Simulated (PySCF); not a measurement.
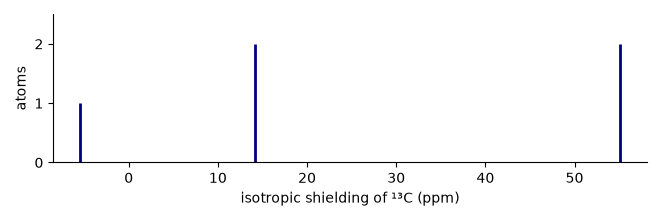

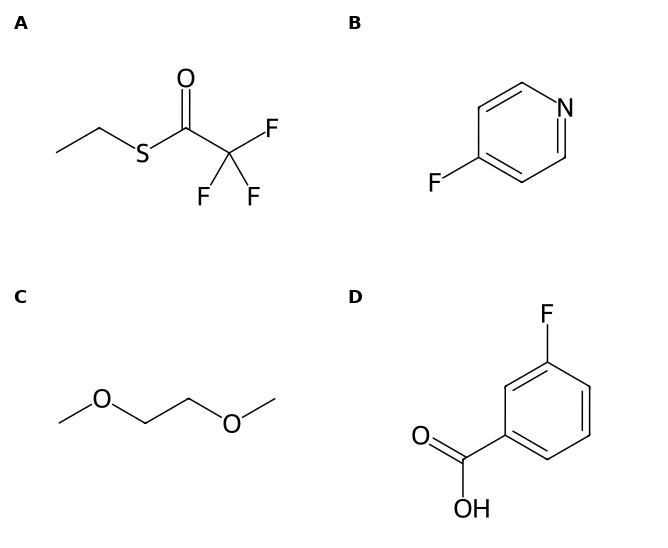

The sticks are computed shieldings of one of the molecules, for one fixed geometry (PBE0-D3(BJ)/def2-SVP) with near-equal lines merged to their mean. Low shielding means a high chemical shift. Method: GIAO WP04/pcSseg-1 NMR shielding, non-relativistic, IEF-PCM chloroform (PySCF 2.14.0).

**Match the spectrum to a structure.**

B, `Fc1ccncc1`. Its 5 C atoms give lines at −5.4, 14.1 (2 atoms), 55.1 (2 atoms) ppm.

Time and hardware: 4 timed runs behind this (WP04/pcSseg-1 NMR shielding; inputs of 11 to 16 atoms) took 11 to 29 s of wall time each, on one thread (processor not recorded).
